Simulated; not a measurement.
# How the atoms of SnGe vibrate

SnGe (space group Pmma, No. 51); a = 4.271 Å, b = 4.280 Å and c = 6.088 Å. Drawn is one of the zone-centre modes. The arrows give direction and relative size of each atom's displacement. Modes computed with LDA by linear response (a plane-wave cutoff of 420 eV and 8 × 8 × 5 k-points), at the computed lattice constants.

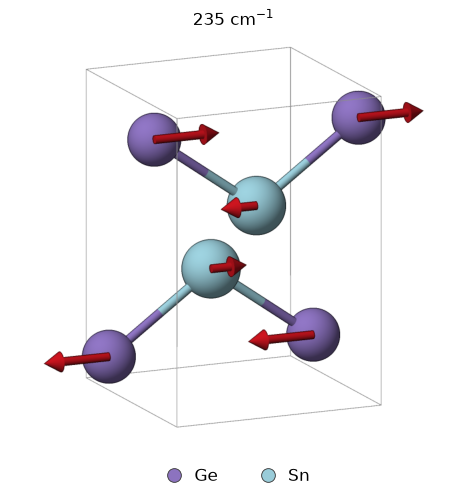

The mode at 235 cm⁻¹: Ge has 67 % of the kinetic energy.

This is a hypothetical crystal: its structure was drawn up for calculations, not measured.

Measured cost: 30 s on 8 threads of Arm Neoverse V1, shared host (DFPT phonons, LDA, SnGe, 4 atoms, k-mesh 8×8×5, cutoff 420 eV).
